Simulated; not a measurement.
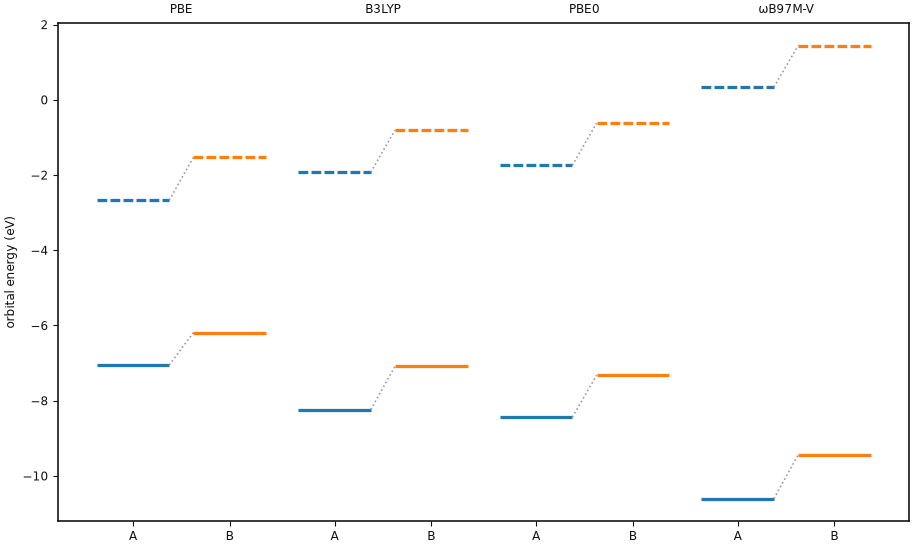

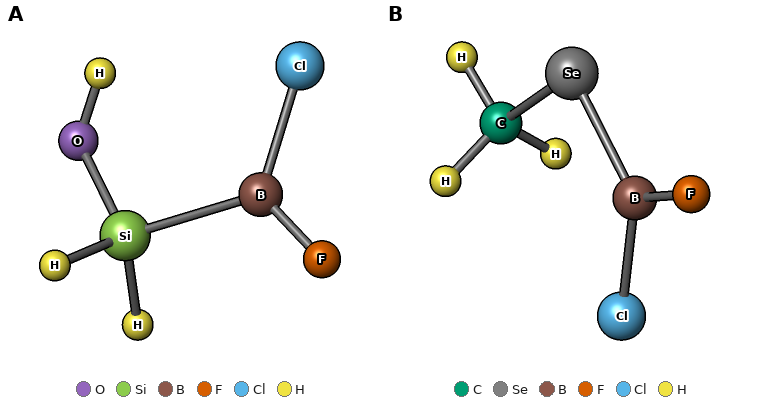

One change: A, BSiH₃OClF (SMILES O[SiH2]B(F)Cl), becomes B, CH₃BClFSe (SMILES C[Se]B(F)Cl). SiH₃O (bound through Si) on B is replaced by CH₃Se (bound through Se). HOMO (solid) and LUMO (dashed) computed in def2-TZVPP at PBE0-D4/def2-TZVP geometries, both minima by their frequencies, gas phase. Empty levels above zero depend strongly on the basis.

Q: What does the change do to HOMO and LUMO?

A: PBE: the HOMO rises by 0.86 eV, the LUMO rises by 1.14 eV, and the separation goes from 4.38 to 4.66 eV. B3LYP: the HOMO rises by 1.15 eV, the LUMO rises by 1.12 eV, and the separation goes from 6.31 to 6.28 eV. PBE0: the HOMO rises by 1.12 eV, the LUMO rises by 1.12 eV, and the separation goes from 6.70 to 6.70 eV. ωB97M-V: the HOMO rises by 1.17 eV, the LUMO rises by 1.10 eV, and the separation goes from 10.94 to 10.88 eV.

Q: Do the functionals agree on the effect?

A: They agree on the direction for both levels; the HOMO shift lies between 0.86 and 1.17 eV and the LUMO shift between 1.10 and 1.14 eV, while the separations themselves differ by up to 6.6 eV between functionals.

Note: one conformer of each flexible molecule.
